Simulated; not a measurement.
# Sc2Al: one candidate of a structure search, part 2 of 4

The task: take a trial cell of Sc2Al to zero force and stress, then test the end with a random kick.

DFT PBE, scalar-relativistic, plane waves, PAW. The steps go on from the part before.

## (4) Spin check on a coarse mesh

File input.yaml:

```yaml
crystal:
  lattice:
    - [3.2106965417, 0.0, 0.0]
    - [-1.6053482708, 2.7805447689, 0.0]
    - [0.0, 0.0, 14.7375103061]
  atoms:
    - { symbol: Sc, position: [0.3333333333, 0.6666666667, 0.7679187965], spin: 1.0 }
    - { symbol: Sc, position: [0.3333333333, 0.6666666667, 0.4109644467], spin: 1.0 }
    - { symbol: Sc, position: [0.6666666667, 0.3333333333, 0.2320812035], spin: 1.0 }
    - { symbol: Sc, position: [0.6666666667, 0.3333333333, 0.5890355533], spin: 1.0 }
    - { symbol: Al, position: [0.3333333333, 0.6666666667, 0.0729292529] }
    - { symbol: Al, position: [0.6666666667, 0.3333333333, 0.9270707471] }
basis:
  ecutwfc: 420
kpoints:
  mp_grid: { grid: [6, 6, 2] }
hamiltonian:
  xc: pbe
scf:
  occupations: { method: gaussian, width: 0.1 }
  lower_state_search: "off"
output:
  forces: true
  stress: true
  eigenvalues: true
  populations: true
magnetization:
  spin_polarized: true
```

Started as:

```
$ dft run input.yaml --threads 1 --pin off --max-ram 2560MiB --backend cpu --events-out ev --progress --plain --runs-dir out
```

Log, shortened:

```text
[...]
SCF converged after 18 iterations
Magnetization: 0.9778 μB (25.4889 up, 24.5111 down)
Absolute magnetization: 0.9827 μB (∫|ρ↑−ρ↓|, with the PAW one-centre terms)
Spin contamination: 0.0385 ħ² per cell (⟨S²⟩ above its minimum at these occupations)
[...]
        0.000000       0.122022       0.000000
       -0.000000       0.000000       0.316351
  P = ⅓ Tr σ = 0.1868 GPa (1.868 kbar)
--- Band table (eV; the first three rows and the last of 28) ---
[...]
--- Löwdin populations: 6 sites ---
  site symbol       q [e]    m [muB]
     0     Sc     10.6877     0.1128
     1     Sc     10.8575     0.3169
     2     Sc     10.6877     0.1128
     3     Sc     10.8575     0.3169
     4     Al      3.2077     0.0081
     5     Al      3.2077     0.0081
  spilling = 0.009884 (of n_electrons = 50.000000)
```

Run time: 4.2 s. Hardware: 1 thread of AMD EPYC 9R45 (Zen 5), shared host; peak memory 0.49 GiB.

By site:

| atom | moment in the atom's sphere (μB) | Löwdin electrons |
| --- | --- | --- |
| Sc1 | 0.06 | 10.69 |
| Sc2 | 0.24 | 10.86 |
| Sc3 | 0.06 | 10.69 |
| Sc4 | 0.24 | 10.86 |
| Al5 | 0.00 | 3.21 |
| Al6 | 0.00 | 3.21 |

The Löwdin counts miss 0.49 of the 50 electrons, which the atomic orbitals do not span, so they are no charges.

The same cell is solved with trial moments on Sc. The largest site moment that stays is 0.24 μB and the cell's total 0.98 μB. The workflow keeps spin only above 0.25 μB on a site, so the next run goes without spin, although a moment survived, so a magnetic state may lie a little lower.

## (5) Relaxation on the finer mesh

The end of the coarse run is made exact in the group found at a tolerance of 0.06 Å and reduced to its primitive cell.

File input.yaml:

```yaml
crystal:
  lattice:
    - [3.2106965417, 0.0, 0.0]
    - [-1.6053482708, 2.7805447689, 0.0]
    - [0.0, 0.0, 14.7375103061]
  atoms:
    - { symbol: Sc, position: [0.3333333333, 0.6666666667, 0.7679187965] }
    - { symbol: Sc, position: [0.3333333333, 0.6666666667, 0.4109644467] }
    - { symbol: Sc, position: [0.6666666667, 0.3333333333, 0.2320812035] }
    - { symbol: Sc, position: [0.6666666667, 0.3333333333, 0.5890355533] }
    - { symbol: Al, position: [0.3333333333, 0.6666666667, 0.0729292529] }
    - { symbol: Al, position: [0.6666666667, 0.3333333333, 0.9270707471] }
basis:
  ecutwfc: 420
kpoints:
  mp_grid: { grid: [12, 12, 4] }
hamiltonian:
  xc: pbe
scf:
  occupations: { method: gaussian, width: 0.1 }
output:
  forces: true
  stress: true
  eigenvalues: true
  write_density: true
  write_potential: true
  elf: true
  volumetric_format: npy
relax:
  adjacent_minimum: "off"
  f_tol: 0.01
  max_steps: 80
  cell: { stress_tol: 0.05 }
```

Started as:

```
$ dft run input.yaml --threads 1 --pin off --max-ram 2560MiB --backend cpu --events-out ev --progress --plain --runs-dir out
```

Log:

```text
Warning: RAYON_NUM_THREADS=1 ignored (pool sized by the plan → 1); use --threads N
[... 9 set-up lines as earlier in the session ...]
Crystal: 6 atoms, lattice volume = 131.569 Å³
Basis set: ecut = 420 eV, 2629 PW (Γ), exchange–correlation on 48×48×200 points (8 copies of the dense FFT grid, shifted against one another)
Bands: 31, of which v1, the nominal top of the filled ones, is band 25 counted from 1 (24 counted from 0)
[... 1 set-up line as earlier in the session ...]
Space group: P-3m1 (ITA 164), of the structure as read, at distance tolerance 5.1e-5 Å
k-points: 69 of 576
[... 8 set-up lines as earlier in the session ...]
SCF iter   1: F=—  HF=-9618.779914 eV  |F-HF|=—  |Δ(HF+E_count)|=         —  Δρ=6.16e-3  dr2=1.30e0  ethr=1.77e-3  ⟨swp⟩=5.8  Hψ=9272  notcnv=0
preconditioner: auto → Kerker (q_TF=auto, 2.322 Å⁻¹)  [metal: Δε(μ)=0.009 eV  Ē_g=3.087 eV  σ=0.100 eV  W_gap=0.05  n_scr=28 (ndim 8)  ℏωp=13.7 eV  f_vac=0.000  D(μ)=8.25/eV (n_scr^D=80)]
SCF iter   2: F=—  HF=-9618.757110 eV  |F-HF|=—  |Δ(HF+E_count)|=   2.28e-2  Δρ=2.63e-3  dr2=2.88e-1  ethr=1.77e-3  ⟨swp⟩=1.0  Hψ=2691  notcnv=0
SCF iter   3: F=—  HF=-9618.747941 eV  |F-HF|=—  |Δ(HF+E_count)|=   9.17e-3  Δρ=7.14e-4  dr2=1.53e-2  ethr=5.76e-4  ⟨swp⟩=1.0  Hψ=2100  notcnv=0
SCF iter   4: F=—  HF=-9618.747094 eV  |F-HF|=—  |Δ(HF+E_count)|=   8.48e-4  Δρ=1.87e-4  dr2=1.04e-4  ethr=3.06e-5  ⟨swp⟩=1.2  Hψ=2124  notcnv=0
SCF iter   5: F=—  HF=-9618.747097 eV  |F-HF|=—  |Δ(HF+E_count)|=   3.24e-6  Δρ=5.56e-5  dr2=1.96e-5  ethr=2.07e-7  ⟨swp⟩=2.0  Hψ=2609  notcnv=0
SCF iter   6: F=—  HF=-9618.747073 eV  |F-HF|=—  |Δ(HF+E_count)|=   2.41e-5  Δρ=1.32e-5  dr2=7.48e-7  ethr=3.92e-8  ⟨swp⟩=1.0  Hψ=2132  notcnv=0  defer=9
SCF iter   7: F=-9618.747073 eV  HF=-9618.747073 eV  |F-HF|=1.38e-8  |Δ(HF+E_count)|=   9.11e-8  Δρ=2.95e-6  dr2=2.01e-8  ethr=2.00e-10  ⟨swp⟩=11.7  Hψ=13150  notcnv=0
SCF 1 converged in 7 iterations: F = -9618.747073 eV  dr2 = 2.01e-8
relax step   1: F+E_penalty+E_count = -9618.74707282 eV  Δ(F+E_penalty+E_count) = +0.000e0 eV  max|allowed force component| = 1.151e-1 eV/Å  Δτ_max = 0.0000 Å  P = +0.280 GPa  Ω = 131.569 Å³  (7 SCF iters, dr2 threshold 1.00e-7 eV, accepted)
Crystal: 6 atoms, lattice volume = 133.097 Å³
Basis set: ecut = 420 eV, 2665 PW (Γ), exchange–correlation on 48×48×200 points (8 copies of the dense FFT grid, shifted against one another)
[... 2 set-up lines as earlier in the session ...]
iter 1 solved again at ethr=8.05e-4 eV; its pass at ethr=3.10e-3 eV (dr2=4.03e-1 eV) is discarded
SCF iter   1: F=—  HF=-9618.775487 eV  |F-HF|=—  |Δ(HF+E_count)|=         —  Δρ=3.44e-3  dr2=4.27e-1  ethr=8.05e-4  ⟨swp⟩=1.0  Hψ=11344  notcnv=0
preconditioner: auto → Kerker (q_TF=auto, 2.318 Å⁻¹)  [metal: Δε(μ)=0.009 eV  Ē_g=3.184 eV  σ=0.100 eV  W_gap=0.05  n_scr=28 (ndim 8)  ℏωp=13.7 eV  f_vac=0.000  D(μ)=8.27/eV (n_scr^D=80)]
SCF iter   2: F=—  HF=-9618.764307 eV  |F-HF|=—  |Δ(HF+E_count)|=   1.12e-2  Δρ=1.91e-3  dr2=1.40e-1  ethr=8.05e-4  ⟨swp⟩=1.0  Hψ=2139  notcnv=0
SCF iter   3: F=—  HF=-9618.757837 eV  |F-HF|=—  |Δ(HF+E_count)|=   6.47e-3  Δρ=3.23e-4  dr2=2.06e-3  ethr=2.80e-4  ⟨swp⟩=1.0  Hψ=2142  notcnv=0
SCF iter   4: F=—  HF=-9618.757689 eV  |F-HF|=—  |Δ(HF+E_count)|=   1.48e-4  Δρ=1.06e-4  dr2=2.51e-5  ethr=4.11e-6  ⟨swp⟩=1.8  Hψ=2333  notcnv=0
SCF iter   5: F=—  HF=-9618.757628 eV  |F-HF|=—  |Δ(HF+E_count)|=   6.12e-5  Δρ=2.53e-5  dr2=1.48e-6  ethr=5.02e-8  ⟨swp⟩=2.0  Hψ=2717  notcnv=0
SCF iter   6: F=-9618.757628 eV  HF=-9618.757628 eV  |F-HF|=9.10e-8  |Δ(HF+E_count)|=   2.10e-7  Δρ=6.24e-6  dr2=1.13e-7  ethr=1.20e-9  ⟨swp⟩=11.0  Hψ=14055  notcnv=0
SCF 2 converged in 6 iterations: F = -9618.757628 eV  dr2 = 1.13e-7
relax step   2: F+E_penalty+E_count = -9618.75762780 eV  Δ(F+E_penalty+E_count) = -1.055e-2 eV  max|allowed force component| = 2.659e-2 eV/Å  Δτ_max = 0.0497 Å  P = -0.181 GPa  Ω = 133.097 Å³  energy of the carried Pulay correction = -3.103e-4 eV  (6 SCF iters, dr2 threshold 6.00e-7 eV, accepted)
Crystal: 6 atoms, lattice volume = 132.599 Å³
Basis set: ecut = 420 eV, 2617 PW (Γ), exchange–correlation on 48×48×200 points (8 copies of the dense FFT grid, shifted against one another)
iter 1 solved again at ethr=7.92e-5 eV; its pass at ethr=3.10e-3 eV (dr2=3.96e-2 eV) is discarded
SCF iter   1: F=—  HF=-9618.759690 eV  |F-HF|=—  |Δ(HF+E_count)|=         —  Δρ=1.02e-3  dr2=3.94e-2  ethr=7.92e-5  ⟨swp⟩=1.0  Hψ=9467  notcnv=0
preconditioner: auto → Kerker (q_TF=auto, 2.319 Å⁻¹)  [metal: Δε(μ)=0.011 eV  Ē_g=3.125 eV  σ=0.100 eV  W_gap=0.06  n_scr=28 (ndim 8)  ℏωp=13.7 eV  f_vac=0.000  D(μ)=8.04/eV (n_scr^D=80)]
SCF iter   2: F=—  HF=-9618.758923 eV  |F-HF|=—  |Δ(HF+E_count)|=   7.67e-4  Δρ=4.68e-4  dr2=9.89e-3  ethr=7.88e-5  ⟨swp⟩=1.0  Hψ=2139  notcnv=0
SCF iter   3: F=—  HF=-9618.758568 eV  |F-HF|=—  |Δ(HF+E_count)|=   3.55e-4  Δρ=1.15e-4  dr2=4.45e-4  ethr=1.98e-5  ⟨swp⟩=1.0  Hψ=2139  notcnv=0
SCF iter   4: F=—  HF=-9618.758548 eV  |F-HF|=—  |Δ(HF+E_count)|=   2.04e-5  Δρ=3.20e-5  dr2=2.06e-6  ethr=8.89e-7  ⟨swp⟩=1.2  Hψ=2170  notcnv=0
SCF iter   5: F=—  HF=-9618.758486 eV  |F-HF|=—  |Δ(HF+E_count)|=   6.11e-5  Δρ=8.92e-6  dr2=2.16e-7  ethr=4.12e-9  ⟨swp⟩=2.0  Hψ=2792  notcnv=0
SCF iter   6: F=-9618.758486 eV  HF=-9618.758486 eV  |F-HF|=1.04e-8  |Δ(HF+E_count)|=   2.75e-8  Δρ=2.10e-6  dr2=1.31e-8  ethr=2.22e-10  ⟨swp⟩=9.0  Hψ=12147  notcnv=0
SCF 3 converged in 6 iterations: F = -9618.758486 eV  dr2 = 1.31e-8
relax step   3: F+E_penalty+E_count = -9618.75848644 eV  Δ(F+E_penalty+E_count) = -8.586e-4 eV  max|allowed force component| = 2.428e-3 eV/Å  Δτ_max = 0.0112 Å  P = +0.005 GPa  Ω = 132.599 Å³  energy of the carried Pulay correction = -2.095e-4 eV  (6 SCF iters, dr2 threshold 1.11e-7 eV, accepted)
[... 1 set-up line as earlier in the session ...]
iter 1 solved again at ethr=5.66e-7 eV; its pass at ethr=3.10e-3 eV (dr2=2.83e-4 eV) is discarded
SCF iter   1: F=—  HF=-9618.758745 eV  |F-HF|=—  |Δ(HF+E_count)|=         —  Δρ=1.55e-5  dr2=5.11e-8  ethr=5.66e-7  ⟨swp⟩=3.0  Hψ=14340  notcnv=0
eigensolver tolerance schedule: the retry pair's looser diagonalisation over-reported the residual by 5541.19 of it (diagonalisation noise at an unbounded share of the residual, at the tolerance the schedule requests for it); recorded, not acted on — ethr = c·dr2/N_el stays at c = 1.0e-1
preconditioner: auto → Kerker (q_TF=auto, 2.319 Å⁻¹)  [metal: Δε(μ)=0.009 eV  Ē_g=3.138 eV  σ=0.100 eV  W_gap=0.05  n_scr=28 (ndim 8)  ℏωp=13.7 eV  f_vac=0.000  D(μ)=8.08/eV (n_scr^D=80)]
SCF iter   2: F=—  HF=-9618.758683 eV  |F-HF|=—  |Δ(HF+E_count)|=   6.28e-5  Δρ=8.09e-6  dr2=1.57e-8  ethr=1.02e-10  ⟨swp⟩=2.9  Hψ=3990  notcnv=0
SCF iter   3: F=—  HF=-9618.758683 eV  |F-HF|=—  |Δ(HF+E_count)|=   3.06e-8  Δρ=2.10e-6  dr2=2.64e-9  ethr=3.15e-11  ⟨swp⟩=2.1  Hψ=3676  notcnv=0
SCF iter   4: F=—  HF=-9618.758683 eV  |F-HF|=—  |Δ(HF+E_count)|=   2.05e-9  Δρ=5.05e-7  dr2=3.63e-10  ethr=5.27e-12  ⟨swp⟩=1.0  Hψ=2139  notcnv=0
SCF iter   5: F=—  HF=-9618.758683 eV  |F-HF|=—  |Δ(HF+E_count)|=  6.18e-11  Δρ=1.36e-7  dr2=9.51e-11  ethr=1.00e-12  ⟨swp⟩=1.0  Hψ=2146  notcnv=0
SCF iter   6: F=-9618.758683 eV  HF=-9618.758683 eV  |F-HF|=1.09e-11  |Δ(HF+E_count)|=  3.64e-12  Δρ=6.79e-8  dr2=1.44e-11  ethr=1.00e-12  ⟨swp⟩=5.1  Hψ=7928  notcnv=0
SCF 4 converged in 6 iterations: F = -9618.758683 eV  dr2 = 1.44e-11
relax step   4: F+E_penalty+E_count = -9618.75868269 eV  Δ(F+E_penalty+E_count) = -1.962e-4 eV  max|allowed force component| = 2.381e-3 eV/Å  Δτ_max = 0.0000 Å  P = +0.006 GPa  Ω = 132.599 Å³  stress off target by 1.57e-2 GPa  SCF on the basis re-selected at this cell (its energy is not comparable with the rows above)  (6 SCF iters)
basis re-selected at this cell: Δ(F+E_penalty+E_count) = -1.962e-4 eV, ΔP = +0.001 GPa vs the last step (what re-selecting the basis moved, of the pressure what is left beyond the Pulay correction that the steps carried, after the strain that the cell walked since its last selection, with what the two solves' SCF thresholds leave and, on support functions, any second-order correction that the steps lacked; it is no measure of the basis error at this ecutwfc). This SCF's stress stands 1.57e-2 GPa from its target on what of the cell is left free (relax.cell.stress_tol is 5.00e-2 GPa) and its largest allowed force component is 2.38e-3 eV/Å (relax.f_tol is 1.00e-2 eV/Å): within both
SCF converged after 6 iterations
Free energy (F): -9618.758683 eV
Harris-Foulkes:  -9618.758683 eV  (|F-HF|=1.09e-11)
Internal energy: -9618.718273 eV  (E = F + TS)
E sigma→0 (E₀):  -9618.738478 eV
Entropy (-TS):   -0.040409 eV (-6.735 meV/atom)
Fermi energy:    8.733224 eV
--- Per-component energies (eV) ---
  E_band       = -667.294470
  E_kinetic    = 1085.656672
  E_local      = -5143.134762  (includes V_loc(G=0)·N_el)
  E_nonlocal   = 353.532207
  E_hartree    = 2040.226605
  E_xc         = -495.169056
  E_vxc        = -572.362449  (∫ρ·V_xc dr)
  E_paw        = -4756.564254  (= ΣΔE_a)
  E_vpaw       = -471.439178  (= ΣTr[D̂ρ^β])
  E_aug_tail   = 0.000037  (compensation charges beyond the density's cutoff)
  E_ewald      = -2703.265721
  E_smearing   = -0.040409  (= −TS)
  E_closure    = 0.000000  (closes the sum)
  Σ components = -9618.758683   (vs F -9618.758683, Δ=0.00e0)
--- Forces (eV/Å), atoms counted from 1 ---
  atom   1  Sc     0.00000000    -0.00000000    -0.00238062
  atom   2  Sc     0.00000000    -0.00000000    -0.00008688
  atom   3  Sc    -0.00000000     0.00000000     0.00238062
  atom   4  Sc     0.00000000     0.00000000     0.00008688
  atom   5  Al     0.00000000    -0.00000000    -0.00174713
  atom   6  Al    -0.00000000     0.00000000     0.00174713
  max |Σ_I F_I| component: 9.25e-18 eV/Å
--- Stress (GPa, compression-positive) ---
        0.001866       0.000000       0.000000
        0.000000       0.001866      -0.000000
        0.000000      -0.000000       0.015716
  P = ⅓ Tr σ = 0.0065 GPa (0.065 kbar)
--- Band table (eV; the first three rows and the last of 69) ---
  k-point 0: bands = ["-40.6439", "-40.6433", "-40.5413", "-40.5053", "-19.4129", "-19.3608", "-19.2025", "-19.0801", "-19.0801", "-19.0795", "-19.0795", "-19.0231", "-18.9916", "-18.9916", "-18.9609", "-18.9609", "-0.2343", "2.4883", "3.8244", "5.2701", "5.3372", "7.1115", "8.2072", "9.2871", "9.6011", "10.2197", "10.3674", "10.3674", "10.3920", "10.3920", "10.4872"]
  k-point 1: bands = ["-40.6439", "-40.6433", "-40.5413", "-40.5053", "-19.4129", "-19.3608", "-19.2025", "-19.0801", "-19.0801", "-19.0795", "-19.0795", "-19.0231", "-18.9916", "-18.9916", "-18.9610", "-18.9610", "-0.2341", "2.4764", "3.9347", "4.7736", "5.8734", "6.9279", "8.2475", "9.2530", "9.6521", "10.2022", "10.3674", "10.3674", "10.3916", "10.3916", "10.4877"]
  k-point 2: bands = ["-40.6439", "-40.6433", "-40.5413", "-40.5053", "-19.4129", "-19.3608", "-19.2024", "-19.0801", "-19.0801", "-19.0795", "-19.0795", "-19.0232", "-18.9916", "-18.9916", "-18.9610", "-18.9610", "-0.2340", "2.4651", "4.1335", "4.4390", "6.3074", "6.6013", "8.2827", "9.2251", "9.6984", "10.1829", "10.3673", "10.3673", "10.3913", "10.3913", "10.4883"]
  k-point 68: bands = ["-40.5913", "-40.5913", "-40.4753", "-40.4753", "-19.3338", "-19.3338", "-19.3198", "-19.3141", "-19.3047", "-19.3047", "-19.2305", "-19.1980", "-19.1980", "-19.1651", "-19.0686", "-19.0686", "5.4403", "5.4403", "6.3498", "7.4477", "7.4477", "7.9829", "8.2589", "8.3128", "8.3472", "8.3609", "8.3609", "8.7599", "8.7599", "9.4900", "9.4900"]
--- Relaxed structure (3 steps of the walk, 3 accepted, 1 SCFs on fresh bases) ---
  F+E_penalty+E_count = -9618.75868269 eV   max|allowed force component| = 2.381e-3 eV/Å   (the final SCF, on the basis selected at the relaxed cell)
  cell:  # Å, volume = 132.5986 Å³
    - [3.2337330158374438, -2.9074612698167462e-11, 8.232725088038359e-20]
    - [-1.6168665078935425, 2.80049494078623, -4.1163625439554406e-20]
    - [3.7789267611449163e-19, -2.5298678525225305e-32, 14.641981189025104]
  atoms:
    - { symbol: Sc, position: [0.3333333333333333, 0.6666666666666666, 0.7705302671631377] }
    - { symbol: Sc, position: [0.3333333333333333, 0.6666666666666666, 0.41081273349237807] }
    - { symbol: Sc, position: [0.6666666666666666, 0.3333333333333333, 0.2294697328368624] }
    - { symbol: Sc, position: [0.6666666666666666, 0.3333333333333333, 0.5891872665076219] }
    - { symbol: Al, position: [0.3333333333333333, 0.6666666666666666, 0.07121324619936739] }
    - { symbol: Al, position: [0.6666666666666666, 0.3333333333333333, 0.9287867538006328] }
```

Run time: 18 s. Hardware: 1 thread of AMD EPYC 9R45 (Zen 5), shared host; peak memory 0.6 GiB.

The steps of the relaxation:

| step | energy from step 1 (eV/cell) | largest force component (eV/Å) | pressure (GPa) | volume (Å³) |
| --- | --- | --- | --- | --- |
| 1 | 0.0000 | 0.1151 | 0.28 | 131.57 |
| 2 | -0.0106 | 0.0266 | -0.18 | 133.10 |
| 3 | -0.0114 | 0.0024 | 0.01 | 132.60 |
| 4 | -0.0116 | 0.0024 | 0.01 | 132.60 |

Step 1 is the start. Step 4 repeats the geometry before it on a plane-wave basis chosen anew for that cell, so its energy need not be comparable with the rows above.

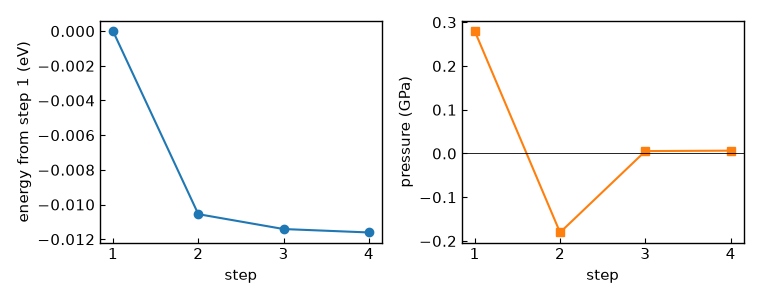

Energy and pressure along the relaxation.

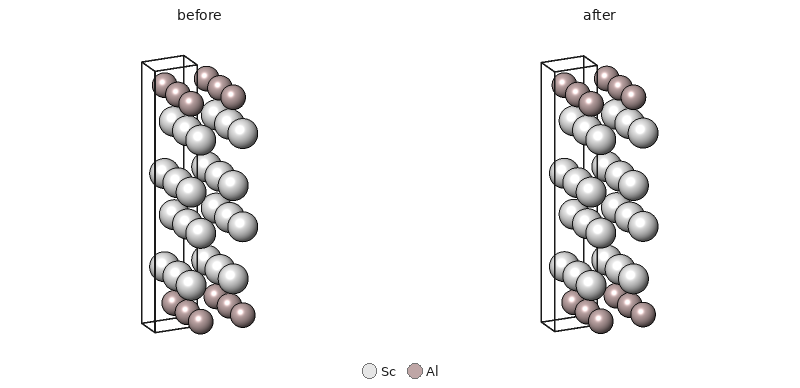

The structure before (left) and after (right) the relaxation, drawn at the same scale.

|  | before | after | change |
| --- | --- | --- | --- |
| a (Å) | 3.211 | 3.234 | +0.7 % |
| b (Å) | 3.211 | 3.234 | +0.7 % |
| c (Å) | 14.738 | 14.642 | -0.6 % |
| volume (Å³/atom) | 21.93 | 22.10 | +0.8 % |
| shortest distance (Å) | 2.838 | 2.799 | -1.4 % |
| space group (0.01 Å) | P-3m1 | P-3m1 | same |

The run keeps the 12 symmetry operations of the start, so it could not have lowered the symmetry.

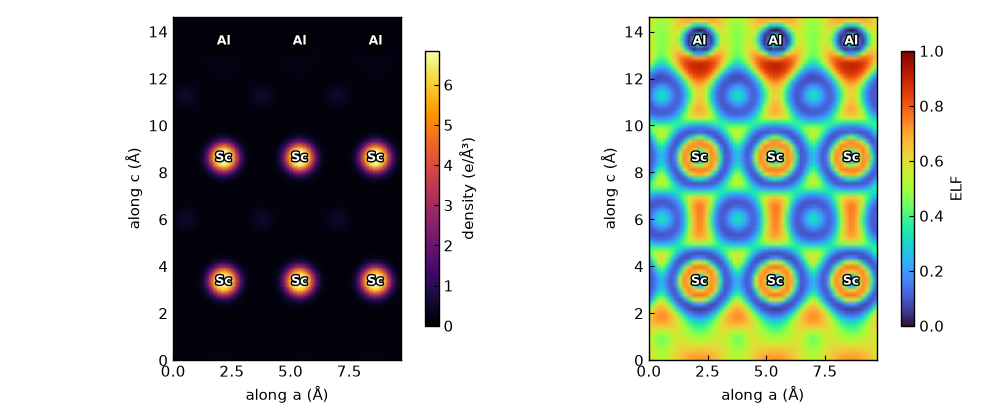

Density (left) and ELF (right) in a lattice plane of the grid's cell (edges 3.23 and 14.64 Å, at 0.333 of the third edge), which holds Sc and Al. Only atoms in the plane are labelled. Both are smooth fields of the valence electrons: close to the nuclei they are not physical.

The highest ELF values outside the cores: 0.91 beside Al, off the lines to its neighbours, 1.1 Å from Al; 0.83 between the atoms, 2.2 Å from Sc; 0.73 on the Al–Al line, 1.1 Å from Al.

## (6) Variant: dispersion d3bj, preconditioner kerker, n_extra_bands 4

File input.yaml:

```yaml
crystal:
  lattice:
    - [3.2337330158, 0.0, 0.0]
    - [-1.6168665079, 2.8004949408, 0.0]
    - [0.0, 0.0, 14.641981189]
  atoms:
    - { symbol: Sc, position: [0.3333333333, 0.6666666667, 0.7705302672] }
    - { symbol: Sc, position: [0.3333333333, 0.6666666667, 0.4108127335] }
    - { symbol: Sc, position: [0.6666666667, 0.3333333333, 0.2294697328] }
    - { symbol: Sc, position: [0.6666666667, 0.3333333333, 0.5891872665] }
    - { symbol: Al, position: [0.3333333333, 0.6666666667, 0.0712132462] }
    - { symbol: Al, position: [0.6666666667, 0.3333333333, 0.9287867538] }
basis:
  ecutwfc: 420
kpoints:
  mp_grid: { grid: [12, 12, 4] }
hamiltonian:
  xc: pbe
  dispersion: d3bj
scf:
  occupations: { method: gaussian, width: 0.1 }
  mixing: { preconditioner: kerker }
  n_extra_bands: 4
output:
  forces: true
  eigenvalues: true
  stress: true
```

Started as:

```
$ dft run input.yaml --threads 1 --pin off --max-ram 2560MiB --backend cpu --events-out ev --progress --plain --runs-dir out
```

Log, shortened:

```text
Warning: RAYON_NUM_THREADS=1 ignored (pool sized by the plan → 1); use --threads N
scf.n_extra_bands = 4 over 25 filled bands (N_el = 50.0): the run solves 29 bands
[...]
[... 4 set-up lines as earlier in the session ...]
[...]
Crystal: 6 atoms, lattice volume = 132.599 Å³
[...]
  atom   3  Sc     0.00000000    -0.00000000    -0.00042432
  atom   4  Sc     0.00000000    -0.00000000    -0.00130502
  atom   5  Al     0.00000000     0.00000000    -0.00674739
  atom   6  Al     0.00000000    -0.00000000     0.00674739
[...]
--- Stress (GPa, compression-positive) ---
       -2.726126      -0.000000      -0.000000
       -0.000000      -2.726126       0.000000
       -0.000000       0.000000      -2.735550
  P = ⅓ Tr σ = -2.7293 GPa (-27.293 kbar)
--- Band table (eV; the first three rows and the last of 69) ---
[...]
```

It took 4.5 s on 1 thread of AMD EPYC 9R45 (Zen 5), shared host; peak memory 0.56 GiB.

| run | ending | energy change | pressure (GPa) | gap (eV) | force (eV/Å) | cycles | time |
| --- | --- | --- | --- | --- | --- | --- | --- |
| step 5 | converged | 0 | 0.0 | 0.00 | 0.00 | - | 18 s |
| variant | converged | -366.7 meV/atom (offset of the dispersion model) | -2.7 | 0.00 | 0.01 | 8 | 4.5 s |

Changing the dispersion term, mixing and band count moves the energy by -366.7 meV/atom, and the pressure goes from 0.0 to -2.7 GPa. The dispersion term adds attraction between atoms and pulls the pressure down.

(Continued in part 3 of 4.)
